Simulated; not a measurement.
A series of calculations on GaN2H6Cl

Part 1: Relaxation

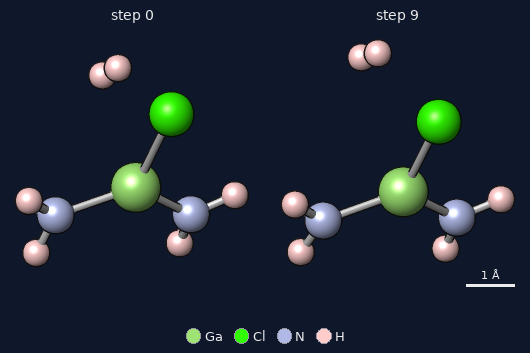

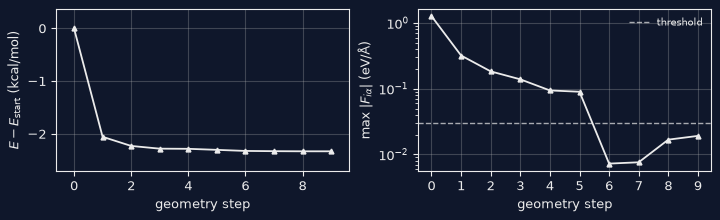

First and last geometry of a relaxation of GaN2H6Cl, with the history of the run. Style: ball-and-stick. Shown at a tilt.

The run was meant to prepare an end point of a later path (reaction) calculation, from a guessed geometry; whether the relaxed structure still is that end point isn't judged here.

The calculation used an electronic-structure code, RKS BHLYP-D4/def2-SVP.

The input:
```yaml
crystal:
  periodic: [false, false, false]
  atoms:
    - { symbol: Ga, position_ang: [-0.006335, -0.184227, -0.165722] }
    - { symbol: Cl, position_ang: [0.000854, -0.781856, 1.966709] }
    - { symbol: "N", position_ang: [1.58942, -0.059069, -0.963734] }
    - { symbol: H, position_ang: [2.450146, -0.187116, -0.462623] }
    - { symbol: H, position_ang: [1.737232, 0.300407, -1.890097] }
    - { symbol: "N", position_ang: [-1.614896, 0.064869, -0.919125] }
    - { symbol: H, position_ang: [-2.4715, -0.11581, -0.426621] }
    - { symbol: H, position_ang: [-1.76211, 0.192987, -1.90444] }
    - { symbol: H, position_ang: [0.124052, 2.286678, 1.085228] }
    - { symbol: H, position_ang: [0.108238, 1.764337, 1.573825] }
basis:
  gaussian: { orbitals: def2-SVP }
hamiltonian:
  xc: { name: BHLYP }
  dispersion: d4
relax:
  f_tol: 0.03
  max_steps: 50
output:
  orbitals: {}
```

Launched with:
```bash
dft run input.yaml --threads 2 --pin off --max-ram 3072MiB --backend cpu --events-out ev --progress --plain --runs-dir out
```

> Read the history and describe the run.

It converged. After 9 geometry steps the energy has fallen by 2.33 kcal/mol. Largest force component: 1.3 eV/Å at the start, 0.019 eV/Å at the end. The atom that moves furthest after the best rigid fit is H9 (0.43 Å). By element the largest moves are H 0.43 Å, Cl 0.17 Å, N 0.14 Å, Ga 0.13 Å. Near-neighbour distances that change, for instance: Ga1–Cl2 2.215 → 2.155 Å, H9–H10 0.715 → 0.754 Å, Ga1–N3 1.789 → 1.796 Å. The run took 35 s on 2 threads of Arm Neoverse V1, with other jobs on the host, peak memory 0.26 GiB.

Limits of the set-up: the start holds two separate molecules, 2.6 Å apart at their closest, whose relative position is a soft coordinate.

Part 2: Relaxation

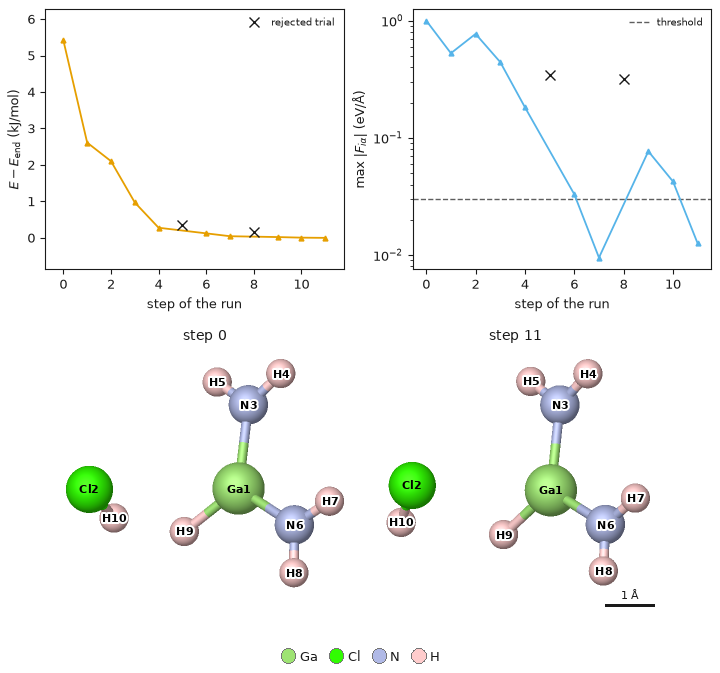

First and last geometry of a relaxation of GaN2H6Cl, with the history of the run. Style: ball-and-stick. Shown at a tilt.

The run was meant to prepare an end point of a later path (reaction) calculation, from a guessed geometry; whether the relaxed structure still is that end point isn't judged here.

These are results of RKS BHLYP-D4/def2-SVP, not measurements.

Input file:
```yaml
crystal:
  periodic: [false, false, false]
  atoms:
    - { symbol: Ga, position_ang: [0.011124, 0.689253, -0.527912] }
    - { symbol: Cl, position_ang: [0.061012, 0.361843, 2.897054] }
    - { symbol: "N", position_ang: [1.574536, -0.053934, -1.042606] }
    - { symbol: H, position_ang: [1.662436, -0.919344, -1.546624] }
    - { symbol: H, position_ang: [2.470249, 0.285138, -0.73518] }
    - { symbol: "N", position_ang: [-1.561203, -0.025786, -1.058134] }
    - { symbol: H, position_ang: [-1.67327, -0.892064, -1.557854] }
    - { symbol: H, position_ang: [-2.445214, 0.425185, -0.889021] }
    - { symbol: H, position_ang: [0.01516, 2.020403, 0.300511] }
    - { symbol: H, position_ang: [0.040271, 1.390506, 2.053165] }
basis:
  gaussian: { orbitals: def2-SVP }
hamiltonian:
  xc: { name: BHLYP }
  dispersion: d4
relax:
  f_tol: 0.03
  max_steps: 50
```

Command:
```bash
dft run input.yaml --threads 2 --pin off --max-ram 3072MiB --backend cpu --events-out ev --progress --plain --runs-dir out
```

What do the curves and the structures tell?

It converged. Over 9 accepted moves (11 points after the start) the energy falls by 5.42 kJ/mol. The largest force component goes from 1 to 0.013 eV/Å. The line search rejected the trial steps at points 5, 8 of the run, counted from 0. The forces were under the threshold at step 7 (counted from 0), but the run went on from there. H10 moves most after the best rigid fit: 0.50 Å. By element the largest moves are H 0.50 Å, Cl 0.29 Å, Ga 0.12 Å, N 0.05 Å. Among the contacts that change: Ga1–Cl2 3.441 → 3.340 Å, Cl2–H10 1.331 → 1.280 Å, Ga1–H9 1.568 → 1.556 Å, Ga1–N3 1.806 → 1.811 Å. Among the angles between lasting bonds that change: N3–Ga1–N6 120.5° → 117.9°. Cost: 40 s on 2 threads of Arm Neoverse V1, with other jobs on the host, peak memory 0.26 GiB.

```
step  E − E(0), kJ/mol  largest force component, eV/Å      note
   0              0.00                         1.0018          
   1             -2.80                         0.5278          
   2             -3.31                         0.7717          
   3             -4.45                         0.4431          
   4             -5.14                         0.1825          
   5             -5.07                         0.3470  rejected
   6             -5.29                         0.0330          
   7             -5.37                         0.0095          
   8             -5.25                         0.3203  rejected
   9             -5.39                         0.0769          
  10             -5.41                         0.0425          
  11             -5.42                         0.0126
```

Part 3: Path

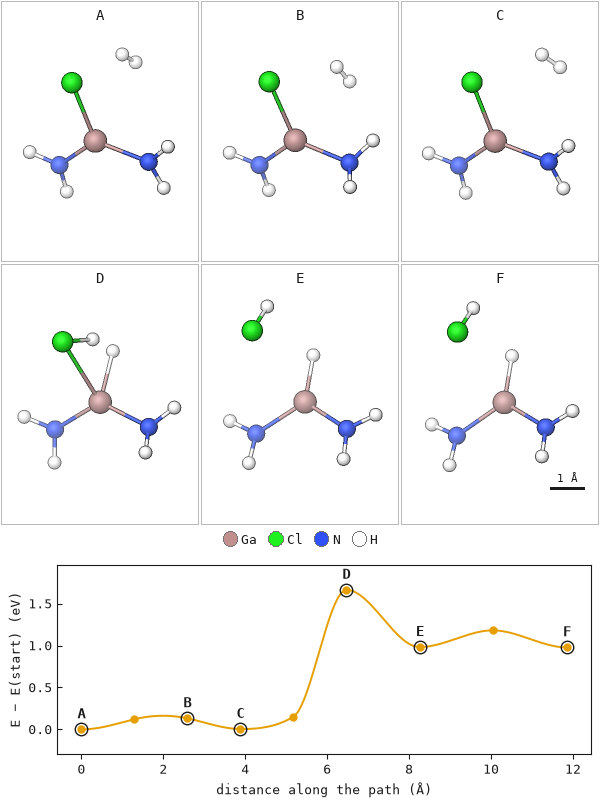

NEB run on GaN$_{2}$H$_{6}$Cl, made up at the start of GaN2H4Cl and H₂. Images are numbered from 0 (start) to 8 (end). Frames A to F are images 0, 2, 3, 5, 6, 8. A ball-and-stick model, seen at a tilt.

The calculation used RKS BHLYP-D4/def2-SVP. Settings: 7 movable images; climbing image; force threshold 0.03 eV/Å; iteration limit 60; starting path through a guess of the saddle point.

What happens along the path, and what is the barrier?

Answer. The path has more than one stage, and so few images may leave a stage unresolved. Breaking: Cl–Ga (2.15 → 3.34 Å), H–H (0.75 → 2.62 Å). Forming: Cl–H (2.98 → 1.28 Å), Ga–H (3.33 → 1.56 Å). The energy climbs by 1.66 eV to image 5 and then falls by 0.69 eV, so the end point sits at +0.98 eV. The profile has 3 maxima (images 2, 5, 7) with a dip at image 3, 6 (0.00 eV, +0.98 eV), so the process runs in steps. The band converged in 28 iterations. The largest component of the band force went from 11 to 0.029 eV/Å. The climbing image converged on the top of the path. Its vibrational analysis gives one imaginary mode (1043i cm⁻¹), as a transition state must have.

Limits of the set-up: the start holds two separate molecules, 3.0 Å apart at their closest, whose relative position is a soft coordinate.

Cost: 10 min on 2 threads of Arm Neoverse V1 (shared host), peak memory 0.26 GiB.
